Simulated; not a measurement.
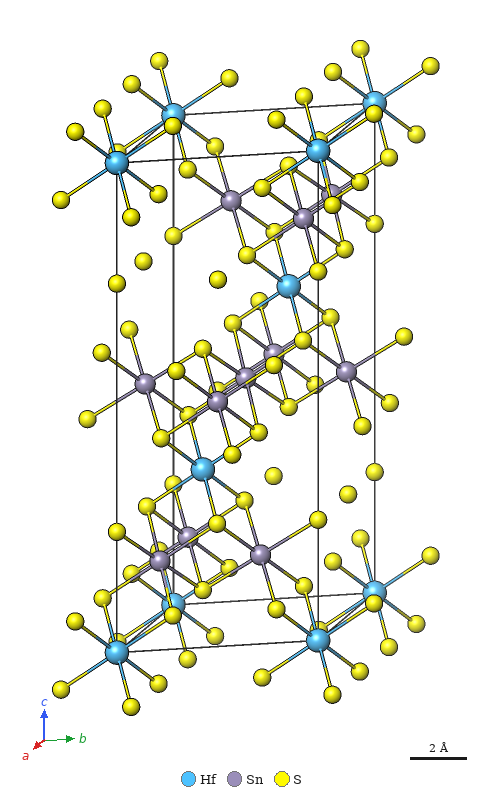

An orthographic ball-and-stick view of the structure, slightly off an axis. The wireframe shows the conventional unit cell. Some neighbours outside the box are added.

HfSn₃S₈, space group R-3m (No. 166), a = 7.470 Å, b = 7.470 Å, c = 18.144 Å, α = 90.00°, β = 90.00°, γ = 120.00°. Source of the structure: a structure type filled with these elements by a generator (whether the compound takes this form wasn't checked). Earlier steps of the study may have refined or changed the cell and positions. It was run through an electronic-structure code as a DFT input.

This one geometry was computed with an electronic-structure code (DFT, plane waves, PAW) at three levels of theory: LDA, PBE and r2SCAN.

Question: Which level gives the highest pressure at this volume, and what does that say about its equilibrium volume?

Answer: Highest: PBE (0.0 GPa), which points to the largest equilibrium volume. Lowest, with the smallest volume: LDA (-4.5 GPa). Levels within 0.5 GPa of each other can't be told apart.

Question: How does the band gap change with the level of theory?

Answer: LDA: a gap of 0.52 eV, indirect; PBE: a gap of 0.72 eV, indirect; r2SCAN: a gap of 1.02 eV, indirect.

Question: Collect the results in a table.

Answer:
| level | cutoff (eV) | k-mesh of the run's cell | gap (eV) | pressure (GPa) |
| --- | --- | --- | --- | --- |
| LDA | 420 | 6×6×6 | 0.52 | -4.5 |
| PBE | 420 | 6×6×6 | 0.72 | 0.0 |
| r2SCAN | 500 | 6×6×6 | 1.02 | -2.0 |

Gaps are taken on the k-mesh, the band path or extra points of each run.

Wall times with 12 atoms in the input: LDA single point, 20 s; PBE single point, 21 s; r2SCAN single point, 33 s. They ran on 4 threads of AMD EPYC 9R45 (Zen 5). Launch command: `dft run input.yaml --threads 4 --pin off --max-ram 8192MiB --backend cpu --events-out ev --progress --plain --runs-dir out`. The times give a sense of scale, and aren't a controlled comparison. The hosts were shared, and the program was a development build.
